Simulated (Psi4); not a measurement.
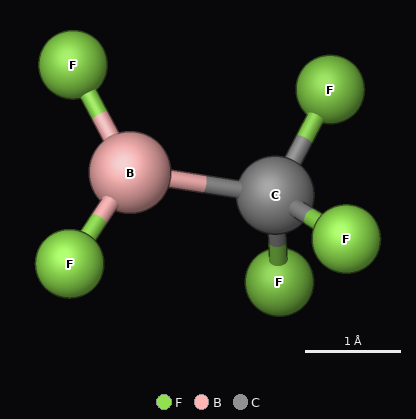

The input geometry (ball-and-stick view, seen at a tilt).

## CBF₅: property calculation

The run: property calculation of CBF₅, SMILES FB(F)C(F)(F)F. Method and program: PBE0/def2-TZVPP, RKS, dispersion D4 (Psi4 1.11).

The geometry was optimised with PBE0/def2-TZVP.

Input (run.py)
```python
import psi4

psi4.set_memory(3300000000)
psi4.set_num_threads(2)
psi4.core.set_output_file('run.log', False)

mol = psi4.geometry("""
F      1.212070    -1.335974     0.781134
B      0.065260    -0.871360     0.367228
F     -1.010238    -1.606735     0.451774
C     -0.046612     0.621034    -0.241814
F     -0.684442     0.615249    -1.421438
F     -0.747673     1.408899     0.591345
F      1.145204     1.193201    -0.429012
symmetry c1
""")

psi4.set_options({
    'basis': 'def2-TZVPP',
    'scf_type': 'df',
    'dft_radial_points': 99,
    'dft_spherical_points': 590,
})

E, wfn = psi4.energy("pbe0-d4", return_wfn=True)
psi4.oeprop(wfn, "DIPOLE", "MULLIKEN_CHARGES", "LOWDIN_CHARGES", "WIBERG_LOWDIN_INDICES")
print(f'pbe0-d4 energy: {E:.10f} Eh')
for k, v in sorted(psi4.core.scalar_variables().items()):
    print(f'{k:45s} {v:18.10f}')
```

Command:
```bash
python run.py
```

The program's output
```
=> Loading Basis Set <=

    Name: DEF2-TZVPP
    Role: ORBITAL
    Keyword: BASIS

   => PBE0-D4(BJ,EEQ)ATM: Empirical Dispersion <=

        a1 =       0.400856
        a2 =       5.029288
       alp =      16.000000
        s6 =       1.000000
        s8 =       1.200655
        s9 =       1.000000
        ga =       3.000000
        gc =       2.000000
        wf =       6.000000

         ---------------------------------------------------------
                                   SCF
                              RKS Reference
                        2 Threads,   3147 MiB Core
         ---------------------------------------------------------

  ==> Geometry <==

    Molecular point group: c1
    Full point group: C1

    Geometry (in Angstrom), charge = 0, multiplicity = 1:

       Center              X                  Y                   Z               Mass
    ------------   -----------------  -----------------  -----------------  -----------------
         F            1.224419369146    -1.362050497242     0.775681043926    18.998403162730
         B            0.077609369146    -0.897436497242     0.361775043926    11.009305360000
         F           -0.997888630854    -1.632811497242     0.446321043926    18.998403162730
         C           -0.034262630854     0.594957502758    -0.247266956074    12.000000000000
         F           -0.672092630854     0.589172502758    -1.426890956074    18.998403162730
         F           -0.735323630854     1.382822502758     0.585892043926    18.998403162730
         F            1.157553369146     1.167124502758    -0.434464956074    18.998403162730

  Running in c1 symmetry.

  Rotational constants: A =      0.12268  B =      0.07239  C =      0.05993 [cm^-1]
  Rotational constants: A =   3677.93317  B =   2170.16451  C =   1796.68003 [MHz]
  Nuclear repulsion =  321.268869997519744

  Charge       = 0
  Multiplicity = 1
  Electrons    = 56
  Nalpha       = 28
  Nbeta        = 28

  ==> Algorithm <==

  SCF Algorithm Type is DF.
  DIIS enabled.
  MOM disabled.
  Fractional occupation disabled.
  Guess Type is SAD.
  Energy threshold   = 1.00e-06
  Density threshold  = 1.00e-06
  Integral threshold = 1.00e-12

  ==> Primary Basis <==

  Basis Set: DEF2-TZVPP
    Blend: DEF2-TZVPP
    Number of shells: 77
    Number of basis functions: 217
    Number of Cartesian functions: 252
    Spherical Harmonics?: true
    Max angular momentum: 3

  ==> DFT Potential <==

   => LibXC <=

    Version 7.1.2

   => Composite Functional: PBE0-D4BJEEQATM <=

    PBE0-d4bjeeqatm Hyb-GGA Exchange-Correlation Functional

    Deriv               =              1
    GGA                 =           TRUE
    Meta                =          FALSE

    Exchange Hybrid     =           TRUE
    MP2 Hybrid          =          FALSE

   => Exchange Functionals <=

    0.7500   Perdew, Burke & Ernzerhof

   => Exact (HF) Exchange <=

    0.2500               HF

   => Correlation Functionals <=

    1.0000   Perdew, Burke & Ernzerhof

   => LibXC Density Thresholds  <==

    XC_HYB_GGA_XC_PBEH:  1.00E-15

   => Molecular Quadrature <=

    Radial Scheme          =       TREUTLER
    Pruning Scheme         =           NONE
    Nuclear Scheme         =       TREUTLER

    Blocking Scheme        =         OCTREE
    BS radius alpha        =              1
    Pruning alpha          =              1
    Radial Points          =             99
    Spherical Points       =            590
    Total Points           =         392546
    Total Blocks           =           2832
    Max Points             =            256
    Max Functions          =            202
    Weights Tolerance      =       1.00E-15

   => Loading Basis Set <=

    Name: (DEF2-TZVPP AUX)
    Role: JKFIT
    Keyword: DF_BASIS_SCF

  ==> Integral Setup <==

  DFHelper Memory: AOs need 0.185 GiB; user supplied 0.696 GiB.
  SCF_SUBTYPE=INCORE selected. In-core MEM_DF algorithm will be used.
  Using in-core AOs.

  ==> MemDFJK: Density-Fitted J/K Matrices <==

    J tasked:                   Yes
    K tasked:                   Yes
    wK tasked:                   No
    Memory [MiB]:               712
    Algorithm:                 Core
    Schwarz Cutoff:           1E-12
    Mask sparsity (%):       7.8957
    Fitting Condition:        1E-10

   => Auxiliary Basis Set <=

  Basis Set: (DEF2-TZVPP AUX)
    Blend: DEF2-UNIVERSAL-JKFIT
    Number of shells: 175
    Number of basis functions: 535
    Number of Cartesian functions: 643
    Spherical Harmonics?: true
    Max angular momentum: 4

  Cached 100.0% of DFT collocation blocks in 1.609 [GiB].

  Minimum eigenvalue in the overlap matrix is 6.0050441707E-04.
  Reciprocal condition number of the overlap matrix is 8.7981557015E-05.
    Using symmetric orthogonalization.

  ==> Pre-Iterations <==

  SCF Guess: Superposition of Atomic Densities via on-the-fly atomic UHF (no occupation information).

   -------------------------
    Irrep   Nso     Nmo
   -------------------------
     A        217     217
   -------------------------
    Total     217     217
   -------------------------

  ==> Iterations <==

                           Total Energy        Delta E     RMS |[F,P]|

   @DF-RKS iter SAD:  -561.44334666410077   -5.61443e+02   0.00000e+00
   @DF-RKS iter   1:  -561.90398498998468   -4.60638e-01   2.74806e-03 DIIS/ADIIS
   @DF-RKS iter   2:  -561.85133082953439    5.26542e-02   3.46635e-03 DIIS/ADIIS
   @DF-RKS iter   3:  -561.99779651955464   -1.46466e-01   3.64922e-04 DIIS/ADIIS
   @DF-RKS iter   4:  -562.00017498506929   -2.37847e-03   4.79081e-05 DIIS
   @DF-RKS iter   5:  -562.00020790842996   -3.29234e-05   1.26273e-05 DIIS
   @DF-RKS iter   6:  -562.00021040736192   -2.49893e-06   3.81265e-06 DIIS
   @DF-RKS iter   7:  -562.00021059172991   -1.84368e-07   1.57160e-06 DIIS
   @DF-RKS iter   8:  -562.00021062418205   -3.24521e-08   2.68185e-07 DIIS
  Energy and wave function converged.

  ==> Post-Iterations <==

   Electrons on quadrature grid:
      Ntotal   =   56.0000001185 ; deviation = 1.185e-07

    Orbital Energies [Eh]
    ---------------------

    Doubly Occupied:

       1A    -24.827393     2A    -24.826522     3A    -24.820033
       4A    -24.819484     5A    -24.818873     6A    -10.474653
       7A     -6.928374     8A     -1.366123     9A     -1.313916
      10A     -1.287960    11A     -1.276095    12A     -1.275501
      13A     -0.757731    14A     -0.658371    15A     -0.631639
      16A     -0.629845    17A     -0.621862    18A     -0.592083
      19A     -0.550833    20A     -0.523388    21A     -0.506790
      22A     -0.505108    23A     -0.494810    24A     -0.485259
      25A     -0.467969    26A     -0.462423    27A     -0.446283
      28A     -0.391794

    Virtual:

      29A     -0.043374    30A      0.025379    31A      0.076710
      32A      0.103610    33A      0.118094    34A      0.153359
      35A      0.176168    36A      0.185604    37A      0.238171
      38A      0.246173    39A      0.263114    40A      0.271166
      41A      0.340127    42A      0.359669    43A      0.382415
      44A      0.416095    45A      0.446142    46A      0.473175
      47A      0.500984    48A      0.527007    49A      0.531897
      50A      0.561602    51A      0.602198    52A      0.609255
      53A      0.635049    54A      0.657411    55A      0.663788
      56A      0.674858    57A      0.695691    58A      0.704436
      59A      0.720021    60A      0.741394    61A      0.757495
      62A      0.782999    63A      0.828124    64A      0.848288
      65A      0.858418    66A      0.879288    67A      0.894281
      68A      0.964398    69A      0.983394    70A      1.006780
      71A      1.011173    72A      1.094103    73A      1.102163
      74A      1.132340    75A      1.202256    76A      1.269973
      77A      1.423244    78A      1.555731    79A      1.594722
      80A      1.646727    81A      1.673345    82A      1.704134
      83A      1.734821    84A      1.737858    85A      1.769654
      86A      1.779508    87A      1.828166    88A      1.847671
      89A      1.874930    90A      1.907453    91A      1.932040
      92A      1.998959    93A      2.024236    94A      2.103864
      95A      2.116756    96A      2.146691    97A      2.175114
      98A      2.204740    99A      2.309013   100A      2.337884
     101A      2.355324   102A      2.380915   103A      2.399253
     104A      2.407819   105A      2.423732   106A      2.505485
     107A      2.534910   108A      2.568854   109A      2.599191
     110A      2.634159   111A      2.649523   112A      2.691020
     113A      2.730639   114A      2.758928   115A      2.774092
     116A      2.811930   117A      2.905465   118A      2.916371
     119A      3.086747   120A      3.105673   121A      3.113295
     122A      3.199203   123A      3.233499   124A      3.254591
     125A      3.281581   126A      3.293551   127A      3.376753
     128A      3.404005   129A      3.489093   130A      3.506243
     131A      3.561924   132A      3.575203   133A      3.685482
     134A      3.788731   135A      3.796317   136A      3.827288
     137A      3.847442   138A      3.867731   139A      3.904671
     140A      3.927965   141A      3.935697   142A      3.953197
     143A      4.033943   144A      4.105939   145A      4.201168
     146A      4.377305   147A      4.413148   148A      4.923770
     149A      5.252130   150A      5.336552   151A      6.797076
     152A      6.816697   153A      6.819542   154A      6.830882
     155A      6.834689   156A      6.836780   157A      6.838821
     158A      6.841296   159A      6.841963   160A      6.843913
     161A      6.849576   162A      6.851019   163A      6.853240
     164A      6.880007   165A      6.953034   166A      6.961029
     167A      6.972561   168A      6.977363   169A      6.980601
     170A      7.008376   171A      7.037848   172A      7.046623
     173A      7.073897   174A      7.077546   175A      7.105900
     176A      7.128655   177A      7.197307   178A      7.326671
     179A      7.352821   180A      7.357367   181A      7.378303
     182A      7.505378   183A      7.540476   184A      7.573279
     185A      7.610575   186A      8.271488   187A      8.284319
     188A      8.308236   189A      8.315471   190A      8.406871
     191A      8.408903   192A      8.424894   193A      8.462913
     194A      8.469672   195A      8.474421   196A      8.672709
     197A      8.732952   198A      8.747532   199A      8.758362
     200A      8.821663   201A      8.835070   202A      8.864451
     203A      8.889891   204A      8.921788   205A      8.951173
     206A      8.989515   207A      8.991201   208A      9.048265
     209A      9.056065   210A      9.166834   211A     15.682814
     212A     22.825775   213A     57.105551   214A     57.207751
     215A     57.261538   216A     57.318853   217A     57.402808

    Final Occupation by Irrep:
              A
    DOCC [    28 ]
    NA   [    28 ]
    NB   [    28 ]

  @DF-RKS Final Energy:  -562.00021062418205

   => Energetics <=

    Nuclear Repulsion Energy =            321.2688699975197437
    One-Electron Energy =               -1419.8646435839150399
    Two-Electron Energy =                 583.1189986099075213
    DFT Exchange-Correlation Energy =     -46.5196784855116050
    Empirical Dispersion Energy =          -0.0037571621825926
    VV10 Nonlocal Energy =                  0.0000000000000000
    Total Energy =                       -562.0002106241820456

Computation Completed

Properties will be evaluated at   0.000000,   0.000000,   0.000000 [a0]

Properties computed using the SCF density matrix

 Multipole Moments:

 ------------------------------------------------------------------------------------
     Multipole            Electronic (a.u.)      Nuclear  (a.u.)        Total (a.u.)
 ------------------------------------------------------------------------------------

 L = 1.  Multiply by 2.5417464519 to convert [e a0] to [Debye]
 Dipole X            :          0.1053177           -0.0520021            0.0533156
 Dipole Y            :         -1.0387466            0.7197592           -0.3189874
 Dipole Z            :          0.4136319           -0.2945753            0.1190566
 Magnitude           :                                                    0.3446303

 ------------------------------------------------------------------------------------

	total time  =         56 seconds =       0.93 minutes

Properties will be evaluated at   0.000000,   0.000000,   0.000000 [a0]
OEProp: No title given, name of density matrix used for the following properties is 'SCF density'

 Multipole Moments:

 ------------------------------------------------------------------------------------
     Multipole            Electronic (a.u.)      Nuclear  (a.u.)        Total (a.u.)
 ------------------------------------------------------------------------------------

 L = 1.  Multiply by 2.5417464519 to convert [e a0] to [Debye]
 Dipole X            :          0.1053177           -0.0520021            0.0533156
 Dipole Y            :         -1.0387466            0.7197592           -0.3189874
 Dipole Z            :          0.4136319           -0.2945753            0.1190566
 Magnitude           :                                                    0.3446303

 ------------------------------------------------------------------------------------
  Mulliken Charges: (a.u.)
   Center  Symbol    Alpha    Beta     Spin     Total
       1     F     4.59432  4.59432  0.00000 -0.18865
       2     B     2.26553  2.26553  0.00000  0.46894
       3     F     4.59805  4.59805  0.00000 -0.19610
       4     C     2.81072  2.81072  0.00000  0.37855
       5     F     4.57768  4.57768  0.00000 -0.15535
       6     F     4.57834  4.57834  0.00000 -0.15668
       7     F     4.57536  4.57536  0.00000 -0.15072

   Total alpha = 28.00000, Total beta = 28.00000, Total charge =  0.00000

  Lowdin Charges: (a.u.)
   Center  Symbol    Alpha    Beta     Spin     Total
       1     F     4.30597  4.30597  0.00000  0.38805
       2     B     2.89445  2.89445  0.00000 -0.78890
       3     F     4.30644  4.30644  0.00000  0.38712
       4     C     3.31700  3.31700  0.00000 -0.63399
       5     F     4.39270  4.39270  0.00000  0.21461
       6     F     4.39429  4.39429  0.00000  0.21143
       7     F     4.38916  4.38916  0.00000  0.22168

  Total alpha = 28.00000, Total beta = 28.00000, Total charge =  0.00000

  Wiberg Bond Indices using Orthogonal Lowdin Orbitals:

  Irrep: 1 Size: 7 x 7

                 1                   2                   3                   4                   5

    1     0.00000000000000     2.15619178269089     0.08423968363842     0.09014342278562     0.00566146088577
    2     2.15619178269089     0.00000000000000     2.15153204759549     1.00476358453765     0.15160441881451
    3     0.08423968363842     2.15153204759549     0.00000000000000     0.09246434736870     0.00561620396056
    4     0.09014342278562     1.00476358453765     0.09246434736870     0.00000000000000     1.75182589664267
    5     0.00566146088577     0.15160441881451     0.00561620396056     1.75182589664267     0.00000000000000
    6     0.00536768062249     0.15837935292303     0.00548058085703     1.74269454695262     0.08596032098357
    7     0.00580901705885     0.14168568856403     0.00646670307144     1.76883718166770     0.08665109087605

                 6                   7

    1     0.00536768062249     0.00580901705885
    2     0.15837935292303     0.14168568856403
    3     0.00548058085703     0.00646670307144
    4     1.74269454695262     1.76883718166770
    5     0.08596032098357     0.08665109087605
    6     0.00000000000000     0.08643940474873
    7     0.08643940474873     0.00000000000000

  Atomic Valences:

 #  #
 Irrep: 1
      1:    2.347413047682035
      2:    5.764156875125592
      3:    2.345799566491633
      4:    6.450728979954952
      5:    2.087319392163133
      6:    2.084321887087463
      7:    2.095889085986797
```

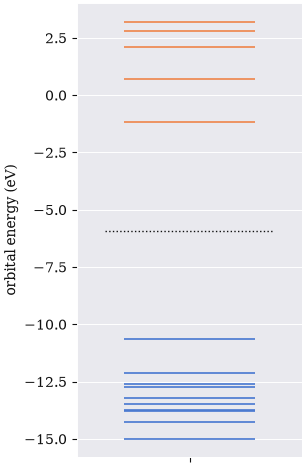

Orbital energies near the frontier; the dotted line parts filled from empty levels, and levels within 0.02 eV of each other stand side by side. Highest filled −10.66 eV, lowest empty −1.18 eV, 9.48 eV apart.

Key numbers

```csv
quantity,value
outcome,converged
total energy,−562.000211 hartree
dispersion energy,−0.003757 hartree
basis functions,217
HOMO,−10.66 eV
LUMO,−1.18 eV
dipole moment,0.88 D
hardware,"2 threads of Intel Xeon @ 2.50GHz (Skylake/Cascade Lake), 189 GiB of memory available, shared host"
wall time,60 s (CPU time 2 min)
peak memory,2.1 GiB
```
